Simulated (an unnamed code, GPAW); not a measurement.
# Geometry or basis: what sets the conductance of a Ru chain with two Si atoms in line

How well does a Ru chain with two Si atoms in line conduct once its atoms have relaxed, and how much do cheaper levels lose?

Method: unnamed-code plane waves; relaxation of the junction with the lead ends held; PAW set soft_1, in the first sound run; inputs show where later runs differ, in GPAW 26.7.0 and the unnamed code.

## (1) Starting point

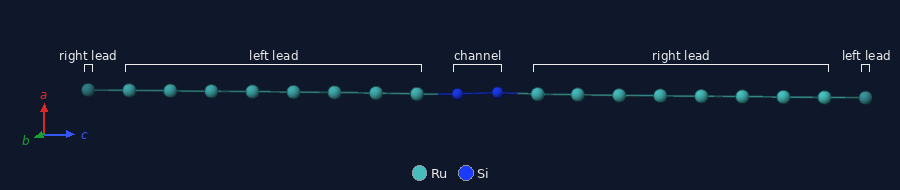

The cell as given, from the side, with the c axis across the page (ruthenium teal, silicon blue). Some periodic images of atoms are drawn too.

The cell holds 18 atoms: 16 Ru and 2 Si. Cell: a = 9.000 Å, b = 9.000 Å, c = 40.346 Å, α = 90.0°, β = 90.0°, γ = 90.0°. Regions: left lead, 8 atoms (8 Ru); channel, 2 atoms (2 Si); right lead, 8 atoms (8 Ru). Vacuum lies along a and b. The structure is stacked along c, and the current runs across the ab planes.

## (2) Relaxation

Transmission follows bond lengths closely, so the atoms between the held lead ends are relaxed first, from a slightly shaken start that lets symmetry break.

Input file input.yaml:

```yaml
crystal:
  lattice:
    - [9.0, 0.0, 0.0]
    - [0.0, 9.0, 0.0]
    - [0.0, 0.0, 40.346]
  atoms:
    - { symbol: Ru, position: [0.5, 0.5, 0.0278838051] }
    - { symbol: Ru, position: [0.5, 0.5, 0.0836514153] }
    - { symbol: Ru, position: [0.5, 0.5, 0.1394190254] }
    - { symbol: Ru, position: [0.5, 0.5, 0.1951866356] }
    - { symbol: Ru, position: [0.5, 0.5, 0.2509542458] }
    - { symbol: Ru, position: [0.5, 0.5, 0.3067218559] }
    - { symbol: Ru, position: [0.4985588666, 0.4962330108, 0.3629905148] }
    - { symbol: Ru, position: [0.4963072847, 0.5067130519, 0.4189442166] }
    - { symbol: Si, position: [0.4988024569, 0.5019017191, 0.4739341613] }
    - { symbol: Si, position: [0.5094465647, 0.4969224511, 0.5280561199] }
    - { symbol: Ru, position: [0.5017258021, 0.4990681632, 0.5825550475] }
    - { symbol: Ru, position: [0.5016892477, 0.5035874695, 0.6371194921] }
    - { symbol: Ru, position: [0.5, 0.5, 0.6932781441] }
    - { symbol: Ru, position: [0.5, 0.5, 0.7490457542] }
    - { symbol: Ru, position: [0.5, 0.5, 0.8048133644] }
    - { symbol: Ru, position: [0.5, 0.5, 0.8605809746] }
    - { symbol: Ru, position: [0.5, 0.5, 0.9163485847] }
    - { symbol: Ru, position: [0.5, 0.5, 0.9721161949] }
kpoints:
  mp_grid: { grid: [1, 1, 2] }
hamiltonian:
  xc: pbe
  pseudopotentials: { kind: paw, paw: { folder: soft_1 } }
scf:
  occupations: { method: fermi_dirac, width: 0.1 }
relax:
  f_tol: 0.03
  max_steps: 80
  constraints: [{ sites: [0, 1, 2, 3, 4, 5, 12, 13, 14, 15, 16, 17] }]
```

Run with:

```bash
dft run input.yaml --threads 4 --pin off --max-ram 8192MiB --backend cpu --events-out ev --progress --plain --runs-dir out
```

Numbers of over 12 decimals in the logs are rounded to 6 here.

The program printed:

```text
Engine: dft, aarch64-unknown-linux-gnu
Pseudopotentials: kind: paw
Pseudopotential: Ru, paw, valence charge 16, recommended cutoff 420 eV (normal), soft_1/Ru.paw
Pseudopotential: Si, paw, valence charge 4, recommended cutoff 420 eV (normal), soft_1/Si.paw
Functional definition: PBE
  parameter kappa = 0.804
  parameter beta = 0.066725
  exchange = pbe_x(kappa = kappa, mu = beta*pi^2/3)
  correlation = pbe_c(beta = beta)
Crystal: 18 atoms, lattice volume = 3268.026 Å³
Basis set: ecut = 420 eV, 63803 PW (Γ), exchange–correlation on 128×128×540 points (8 copies of the dense FFT grid, shifted against one another)
Bands: 159, of which v1, the nominal top of the filled ones, is band 132 counted from 1 (131 counted from 0)
Symmetry: 1 space group operations
Space group: P1 (ITA 1), of the structure as read, at distance tolerance 1.5e-4 Å
k-points: 2
Non-local potential: Ru, projectors of the file, l = 0: 3, l = 1: 2, l = 2: 2, l = 3: 1
Non-local potential: Si, projectors of the file, l = 0: 2, l = 1: 2, l = 2: 1
PAW form: soft (Blöchl's): semilocal exchange-correlation on the pseudo side does not see the compensation charge
PAW one-centre angular grid: Ru, 590 points (default); XC on 64 Gauss nodes
PAW one-centre angular grid: Si, 110 points (default); XC on 64 Gauss nodes
Initial density: superposition of atomic densities (neutral atoms: chi_scale 0, normalization atom)
Initial wavefunctions: pseudopotential atomic-orbital guess
Functional: x = pbe(κ = 0.804, μ = 0.219515), c = pbe(β = 0.066725)
SCF iter   1: F=—  HF=-95264.982271 eV  |F-HF|=—  |Δ(HF+E_count)|=         —  Δρ=1.84e-2  dr2=3.42e1  ethr=3.10e-3  ⟨swp⟩=7.5  Hψ=1353  notcnv=0
preconditioner: auto → LDOS  [metal: Δε(μ)=0.050 eV  Ē_g=2.797 eV  σ=0.100 eV  W_gap=0.12  n_scr=330 (ndim 8)  ℏωp=7.6 eV  f_vac=0.730  D(μ)=55.95/eV (n_scr^D=322)  β→1.0]
SCF iter   2: F=—  HF=-95262.916069 eV  |F-HF|=—  |Δ(HF+E_count)|=    2.07e0  Δρ=7.86e-3  dr2=2.33e0  ethr=3.10e-3  ⟨swp⟩=3.0  Hψ=675  notcnv=0
SCF iter   3: F=—  HF=-95262.788485 eV  |F-HF|=—  |Δ(HF+E_count)|=   1.28e-1  Δρ=3.44e-3  dr2=8.90e-1  ethr=8.83e-4  ⟨swp⟩=3.0  Hψ=663  notcnv=0
SCF iter   4: F=—  HF=-95262.724505 eV  |F-HF|=—  |Δ(HF+E_count)|=   6.40e-2  Δρ=1.24e-3  dr2=1.43e-1  ethr=3.37e-4  ⟨swp⟩=2.0  Hψ=496  notcnv=0
SCF iter   5: F=—  HF=-95262.720122 eV  |F-HF|=—  |Δ(HF+E_count)|=   4.38e-3  Δρ=5.58e-4  dr2=2.14e-2  ethr=5.41e-5  ⟨swp⟩=2.0  Hψ=433  notcnv=0
SCF iter   6: F=—  HF=-95262.719043 eV  |F-HF|=—  |Δ(HF+E_count)|=   1.08e-3  Δρ=1.63e-4  dr2=2.43e-3  ethr=8.12e-6  ⟨swp⟩=2.0  Hψ=464  notcnv=0
SCF iter   7: F=—  HF=-95262.719072 eV  |F-HF|=—  |Δ(HF+E_count)|=   2.91e-5  Δρ=7.34e-5  dr2=2.92e-4  ethr=9.21e-7  ⟨swp⟩=1.0  Hψ=318  notcnv=0
SCF iter   8: F=—  HF=-95262.719115 eV  |F-HF|=—  |Δ(HF+E_count)|=   4.24e-5  Δρ=2.06e-5  dr2=2.77e-5  ethr=1.11e-7  ⟨swp⟩=2.0  Hψ=445  notcnv=0
SCF iter   9: F=-95262.719116 eV  HF=-95262.719119 eV  |F-HF|=3.89e-6  |Δ(HF+E_count)|=   4.83e-6  Δρ=9.21e-6  dr2=5.15e-6  ethr=8.52e-9  ⟨swp⟩=4.0  Hψ=991  notcnv=0
SCF 1 converged in 9 iterations: F = -95262.719116 eV  dr2 = 5.15e-6
  greatest PAW one-centre occupation: 1.000 electrons in one spin orbital (limit 2), on the Ru atom at site 11 (counted from 0), in its partial waves of l = 0
relax step   1: F+E_penalty+E_count = -95262.71911561 eV  Δ(F+E_penalty+E_count) = +0.000e0 eV  max|allowed force component| = 2.054e0 eV/Å  Δτ_max = 0.0000 Å  (9 SCF iters, dr2 threshold 2.25e-5 eV, accepted)
Initial density: handed on by an earlier stage of this run
Initial wavefunctions: those handed on with the density
iter 1 solved again at ethr=8.72e-4 eV; its pass at ethr=3.10e-3 eV (dr2=2.30e0 eV) is discarded
SCF iter   1: F=—  HF=-95263.053427 eV  |F-HF|=—  |Δ(HF+E_count)|=         —  Δρ=3.38e-3  dr2=1.87e0  ethr=8.72e-4  ⟨swp⟩=1.0  Hψ=1014  notcnv=0
preconditioner: auto → LDOS  [metal: Δε(μ)=0.012 eV  Ē_g=2.752 eV  σ=0.100 eV  W_gap=0.03  n_scr=330 (ndim 8)  ℏωp=7.6 eV  f_vac=0.748  D(μ)=60.76/eV (n_scr^D=346)  β→1.0]
SCF iter   2: F=—  HF=-95263.008286 eV  |F-HF|=—  |Δ(HF+E_count)|=   4.51e-2  Δρ=1.34e-3  dr2=8.81e-2  ethr=7.08e-4  ⟨swp⟩=1.0  Hψ=318  notcnv=0
SCF iter   3: F=—  HF=-95263.006485 eV  |F-HF|=—  |Δ(HF+E_count)|=   1.80e-3  Δρ=8.48e-4  dr2=4.69e-2  ethr=3.34e-5  ⟨swp⟩=2.0  Hψ=536  notcnv=0
SCF iter   4: F=—  HF=-95263.001578 eV  |F-HF|=—  |Δ(HF+E_count)|=   4.91e-3  Δρ=2.50e-4  dr2=4.10e-3  ethr=1.78e-5  ⟨swp⟩=2.0  Hψ=320  notcnv=0
SCF iter   5: F=—  HF=-95263.001356 eV  |F-HF|=—  |Δ(HF+E_count)|=   2.22e-4  Δρ=6.71e-5  dr2=2.89e-4  ethr=1.55e-6  ⟨swp⟩=2.0  Hψ=443  notcnv=0
SCF iter   6: F=-95263.001325 eV  HF=-95263.001362 eV  |F-HF|=3.76e-5  |Δ(HF+E_count)|=   6.33e-6  Δρ=2.46e-5  dr2=4.63e-5  ethr=3.79e-8  ⟨swp⟩=3.0  Hψ=1139  notcnv=0
smearing: bands 131 to 132 share 1.817 electrons (they would hold 2.000 with every lower band full and every higher one empty; bands counted from 0; each is filled to between 0.4360 and 0.4702 of a full level; at each k-point the levels lie within 2.1e-3 eV, against a smearing width of 0.1000 eV). The entropy term TS of this state is 1.8997 eV
SCF 2 converged in 6 iterations: F = -95263.001325 eV  dr2 = 4.63e-5
relax step   2: F+E_penalty+E_count = -95263.00132485 eV  Δ(F+E_penalty+E_count) = -2.822e-1 eV  max|allowed force component| = 9.594e-1 eV/Å  Δτ_max = 0.1341 Å  (6 SCF iters, dr2 threshold 1.00e-4 eV, accepted)
iter 1 solved again at ethr=5.78e-4 eV; its pass at ethr=3.10e-3 eV (dr2=1.53e0 eV) is discarded
SCF iter   1: F=—  HF=-95263.277688 eV  |F-HF|=—  |Δ(HF+E_count)|=         —  Δρ=3.55e-3  dr2=9.97e-1  ethr=5.78e-4  ⟨swp⟩=1.0  Hψ=1309  notcnv=0
eigensolver tolerance schedule: the retry pair's looser diagonalisation over-reported the residual by 0.53 of it (diagonalisation noise at 0.14 of the residual, at the tolerance the schedule requests for it); recorded, not acted on — ethr = c·dr2/N_el stays at c = 1.0e-1
preconditioner: auto → LDOS  [metal: Δε(μ)=0.017 eV  Ē_g=2.780 eV  σ=0.100 eV  W_gap=0.04  n_scr=330 (ndim 8)  ℏωp=7.6 eV  f_vac=0.748  D(μ)=56.97/eV (n_scr^D=330)  β→1.0]
SCF iter   2: F=—  HF=-95263.244386 eV  |F-HF|=—  |Δ(HF+E_count)|=   3.33e-2  Δρ=2.39e-3  dr2=2.97e-1  ethr=3.78e-4  ⟨swp⟩=2.5  Hψ=605  notcnv=0
SCF iter   3: F=—  HF=-95263.213058 eV  |F-HF|=—  |Δ(HF+E_count)|=   3.13e-2  Δρ=7.25e-4  dr2=3.45e-2  ethr=1.12e-4  ⟨swp⟩=2.0  Hψ=550  notcnv=0
SCF iter   4: F=—  HF=-95263.210985 eV  |F-HF|=—  |Δ(HF+E_count)|=   2.07e-3  Δρ=1.81e-4  dr2=2.03e-3  ethr=1.31e-5  ⟨swp⟩=2.0  Hψ=377  notcnv=0
SCF iter   5: F=—  HF=-95263.211033 eV  |F-HF|=—  |Δ(HF+E_count)|=   4.82e-5  Δρ=8.17e-5  dr2=4.94e-4  ethr=7.68e-7  ⟨swp⟩=2.0  Hψ=438  notcnv=0
SCF iter   6: F=—  HF=-95263.211130 eV  |F-HF|=—  |Δ(HF+E_count)|=   9.69e-5  Δρ=3.29e-5  dr2=6.56e-5  ethr=1.87e-7  ⟨swp⟩=2.0  Hψ=330  notcnv=0
SCF iter   7: F=-95263.211116 eV  HF=-95263.211126 eV  |F-HF|=1.05e-5  |Δ(HF+E_count)|=   3.68e-6  Δρ=1.14e-5  dr2=1.25e-5  ethr=2.18e-8  ⟨swp⟩=4.0  Hψ=990  notcnv=0
SCF 3 converged in 7 iterations: F = -95263.211116 eV  dr2 = 1.25e-5
relax step   3: F+E_penalty+E_count = -95263.21111570 eV  Δ(F+E_penalty+E_count) = -2.098e-1 eV  max|allowed force component| = 4.784e-1 eV/Å  Δτ_max = 0.2000 Å  (7 SCF iters, dr2 threshold 5.75e-5 eV, accepted)
[... from here on, the SCF cycles and remarks between the steps are left out ...]
relax step   4: F+E_penalty+E_count = -95263.46310747 eV  Δ(F+E_penalty+E_count) = -2.520e-1 eV  max|allowed force component| = 4.791e-1 eV/Å  Δτ_max = 0.1999 Å  (7 SCF iters, dr2 threshold 4.99e-5 eV, accepted)
relax step   5: F+E_penalty+E_count = -95263.59271363 eV  Δ(F+E_penalty+E_count) = -1.296e-1 eV  max|allowed force component| = 3.574e-1 eV/Å  Δτ_max = 0.1950 Å  (7 SCF iters, dr2 threshold 5.71e-5 eV, accepted)
relax step   6: F+E_penalty+E_count = -95263.64776532 eV  Δ(F+E_penalty+E_count) = -5.505e-2 eV  max|allowed force component| = 1.746e-1 eV/Å  Δτ_max = 0.2000 Å  (7 SCF iters, dr2 threshold 7.11e-5 eV, accepted)
relax step   7: F+E_penalty+E_count = -95263.66242740 eV  Δ(F+E_penalty+E_count) = -1.466e-2 eV  max|allowed force component| = 1.641e-1 eV/Å  Δτ_max = 0.1996 Å  (7 SCF iters, dr2 threshold 7.28e-6 eV, accepted)
relax step   8: F+E_penalty+E_count = -95263.67105655 eV  Δ(F+E_penalty+E_count) = -8.629e-3 eV  max|allowed force component| = 5.747e-2 eV/Å  Δτ_max = 0.1295 Å  (8 SCF iters, dr2 threshold 6.43e-6 eV, accepted)
relax step   9: F+E_penalty+E_count = -95263.67482678 eV  Δ(F+E_penalty+E_count) = -3.770e-3 eV  max|allowed force component| = 2.272e-2 eV/Å  Δτ_max = 0.0585 Å  (8 SCF iters, accepted)
relax step  10: F+E_penalty+E_count = -95263.67529527 eV  Δ(F+E_penalty+E_count) = -4.685e-4 eV  max|allowed force component| = 1.749e-2 eV/Å  Δτ_max = 0.0452 Å  (8 SCF iters, accepted)
SCF iter   1: F=—  HF=-95263.678975 eV  |F-HF|=—  |Δ(HF+E_count)|=         —  Δρ=9.88e-4  dr2=4.72e-2  ethr=3.38e-4  ⟨swp⟩=3.5  Hψ=608  notcnv=0
preconditioner: auto → LDOS  [metal: Δε(μ)=0.015 eV  Ē_g=2.727 eV  σ=0.100 eV  W_gap=0.04  n_scr=330 (ndim 8)  ℏωp=7.6 eV  f_vac=0.746  D(μ)=54.97/eV (n_scr^D=322)  β→1.0]
SCF iter   2: F=—  HF=-95263.676433 eV  |F-HF|=—  |Δ(HF+E_count)|=   2.54e-3  Δρ=5.09e-4  dr2=8.13e-3  ethr=1.79e-5  ⟨swp⟩=2.0  Hψ=595  notcnv=0
SCF iter   3: F=—  HF=-95263.674848 eV  |F-HF|=—  |Δ(HF+E_count)|=   1.58e-3  Δρ=1.71e-4  dr2=1.67e-3  ethr=3.08e-6  ⟨swp⟩=2.0  Hψ=588  notcnv=0
SCF iter   4: F=—  HF=-95263.674717 eV  |F-HF|=—  |Δ(HF+E_count)|=   1.32e-4  Δρ=4.96e-5  dr2=1.04e-4  ethr=6.34e-7  ⟨swp⟩=2.0  Hψ=440  notcnv=0
SCF iter   5: F=—  HF=-95263.674700 eV  |F-HF|=—  |Δ(HF+E_count)|=   1.71e-5  Δρ=1.58e-5  dr2=1.67e-5  ethr=3.96e-8  ⟨swp⟩=2.0  Hψ=532  notcnv=0
SCF iter   6: F=—  HF=-95263.675543 eV  |F-HF|=—  |Δ(HF+E_count)|=   8.44e-4  Δρ=5.67e-6  dr2=1.58e-6  ethr=6.31e-9  ⟨swp⟩=2.0  Hψ=466  notcnv=0
SCF iter   7: F=—  HF=-95263.675543 eV  |F-HF|=—  |Δ(HF+E_count)|=   1.01e-7  Δρ=1.72e-6  dr2=1.61e-7  ethr=5.98e-10  ⟨swp⟩=2.0  Hψ=476  notcnv=0
SCF iter   8: F=-95263.675543 eV  HF=-95263.675543 eV  |F-HF|=6.66e-9  |Δ(HF+E_count)|=   6.42e-8  Δρ=7.39e-7  dr2=2.80e-8  ethr=3.79e-11  ⟨swp⟩=4.0  Hψ=1018  notcnv=0
SCF 11 converged in 8 iterations: F = -95263.675543 eV  dr2 = 2.80e-8
relax step  11: F+E_penalty+E_count = -95263.67554349 eV  Δ(F+E_penalty+E_count) = -2.482e-4 eV  max|allowed force component| = 1.465e-2 eV/Å  Δτ_max = 0.0459 Å  (8 SCF iters, accepted)
SCF converged after 8 iterations
Free energy (F): -95263.675543 eV
Harris-Foulkes:  -95263.675543 eV  (|F-HF|=6.66e-9)
Internal energy: -95261.923945 eV  (E = F + TS)
E sigma→0 (E₀):  -95262.799744 eV
Entropy (-TS):   -1.751599 eV (-97.311 meV/atom)
Fermi energy:    -2.956090 eV
--- Per-component energies (eV) ---
  E_band       = -7397.654617
  E_kinetic    = 7386.737204
  E_local      = -86449.592215  (includes V_loc(G=0)·N_el)
  E_nonlocal   = 6779.858816
  E_hartree    = 36475.119818
  E_xc         = -2748.839466
  E_vxc        = -3417.638211  (∫ρ·V_xc dr)
  E_paw        = -57090.580702  (= ΣΔE_a)
  E_vpaw       = -4647.270354  (= ΣTr[D̂ρ^β])
  E_aug_tail   = 0.011081  (compensation charges beyond the density's cutoff)
  E_ewald      = 385.361519
  E_smearing   = -1.751599  (= −TS)
  E_closure    = 0.000000  (closes the sum)
  Σ components = -95263.675543   (vs F -95263.675543, Δ=0.00e0)
--- Forces (eV/Å), atoms counted from 1 ---
  atom   1  Ru     0.00266603    -0.01214607     0.17036844
  atom   2  Ru    -0.00548752     0.02044231    -0.10292518
  atom   3  Ru    -0.02800710     0.00491073     0.02394850
  atom   4  Ru     0.05735673    -0.03445231     0.03027936
  atom   5  Ru     0.17360485    -0.14748457    -0.07683664
  atom   6  Ru    -0.18527650     0.18118709     0.54546080
  atom   7  Ru     0.00495968    -0.00109589    -0.01465055
  atom   8  Ru    -0.01382164     0.00512930    -0.00440746
  atom   9  Si     0.00223843     0.00461163     0.00557116
  atom  10  Si    -0.00722273    -0.00481458     0.00849561
  atom  11  Ru     0.00005826     0.00623560    -0.00286038
  atom  12  Ru     0.00009739    -0.00353369     0.00535778
  atom  13  Ru    -0.26025366     0.00683795    -0.54693722
  atom  14  Ru     0.22506317    -0.02163660     0.08108857
  atom  15  Ru     0.06500846    -0.01714978    -0.02958690
  atom  16  Ru    -0.02300356     0.01671666    -0.02540575
  atom  17  Ru    -0.01831909    -0.01037238     0.10338673
  atom  18  Ru     0.01032064     0.00662447    -0.17034817
  max |Σ_I F_I| component: 1.82e-5 eV/Å
--- Relaxed structure (11 steps of the walk, 11 accepted, 0 SCFs on fresh bases) ---
  F+E_penalty+E_count = -95263.67554349 eV   max|allowed force component| = 1.465e-2 eV/Å
  atoms:
    - { symbol: Ru, position: [0.5, 0.5, 0.0278838051] }
    - { symbol: Ru, position: [0.5, 0.5, 0.083651] }
    - { symbol: Ru, position: [0.5, 0.5, 0.139419] }
    - { symbol: Ru, position: [0.5, 0.5, 0.1951866356] }
    - { symbol: Ru, position: [0.5, 0.5, 0.2509542458] }
    - { symbol: Ru, position: [0.5, 0.5, 0.3067218559] }
    - { symbol: Ru, position: [0.564088, 0.448933, 0.359757] }
    - { symbol: Ru, position: [0.499244, 0.510580, 0.410397] }
    - { symbol: Si, position: [0.534869, 0.485189, 0.470384] }
    - { symbol: Si, position: [0.534757, 0.485238, 0.529532] }
    - { symbol: Ru, position: [0.491214, 0.493025, 0.589578] }
    - { symbol: Ru, position: [0.580777, 0.489688, 0.640216] }
    - { symbol: Ru, position: [0.5, 0.5, 0.6932781441] }
    - { symbol: Ru, position: [0.5, 0.5, 0.749046] }
    - { symbol: Ru, position: [0.5, 0.5, 0.8048133644] }
    - { symbol: Ru, position: [0.5, 0.5, 0.860581] }
    - { symbol: Ru, position: [0.5, 0.5, 0.916349] }
    - { symbol: Ru, position: [0.5, 0.5, 0.9721161949] }
```

Wall time 3.1 min (4 threads of Arm Neoverse V1, shared host); peak memory 4.6 GiB.

Step by step:

| step | energy less that of the first step (eV) | largest force component (eV/Å) |
| --- | --- | --- |
| 1 | 0.0000 | 2.0542 |
| 2 | -0.2822 | 0.9594 |
| 3 | -0.4920 | 0.4784 |
| 4 | -0.7440 | 0.4791 |
| 5 | -0.8736 | 0.3574 |
| 6 | -0.9286 | 0.1746 |
| 7 | -0.9433 | 0.1641 |
| 8 | -0.9519 | 0.0575 |
| 9 | -0.9557 | 0.0227 |
| 10 | -0.9562 | 0.0175 |
| 11 | -0.9564 | 0.0147 |

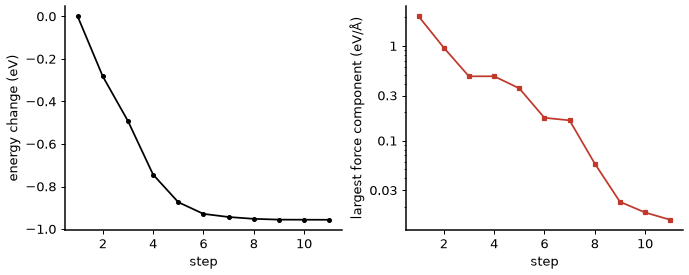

Energy and largest force along the relaxation.

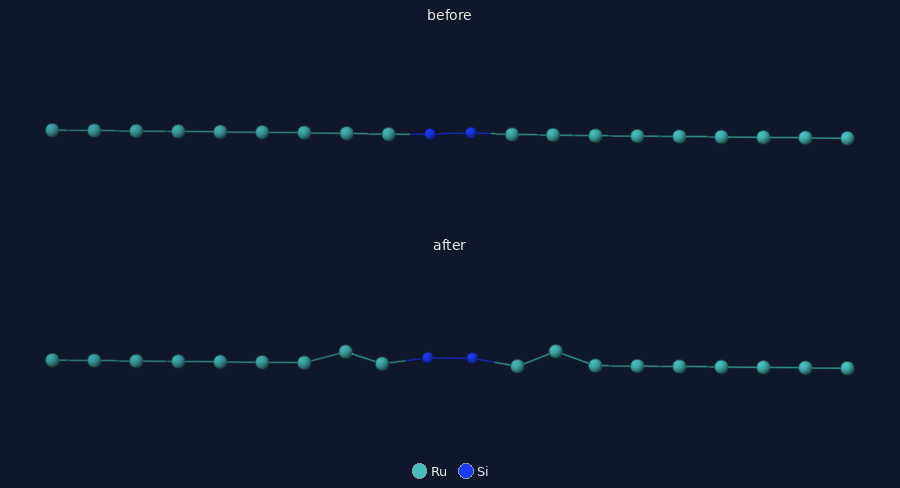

Before and after, at one scale.

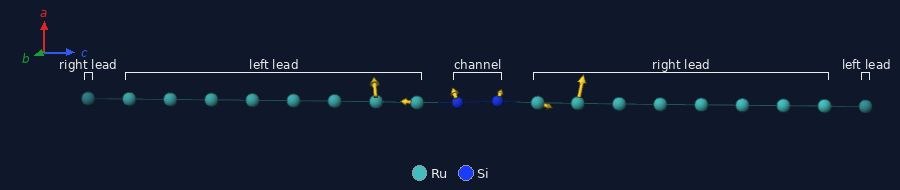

Displacements in the relaxation, exaggerated; the longest in the cell stands for 0.74 Å. Some periodic images of atoms are drawn too.

The atoms that moved most (Å):

| atom | dx | dy | dz | length |
| --- | --- | --- | --- | --- |
| Ru7 | 0.590 | -0.426 | -0.130 | 0.739 |
| Ru12 | 0.712 | -0.125 | 0.125 | 0.733 |
| Si9 | 0.325 | -0.150 | -0.143 | 0.385 |
| Ru8 | 0.026 | 0.035 | -0.345 | 0.348 |
| Ru11 | -0.095 | -0.054 | 0.283 | 0.304 |
| Si10 | 0.228 | -0.105 | 0.060 | 0.258 |

This step gave:

```
free energy         : -95263.6755 eV
smearing term TS    : 1.752 eV
symmetry operations : 1
```

The relaxation lowered the energy of the cell by 0.956 eV.

(Part 1 of 4 ends here.)

[Logs are printed without paths, hosts, clocks, repeated set-up lines and the standing remarks that a program may print on its own settings, such as how far it seeks lower states.]

[Hosts, paths, dates, database ids (printed as entryN), source tags and the programs' standing remarks are cut or masked in the printed files.]
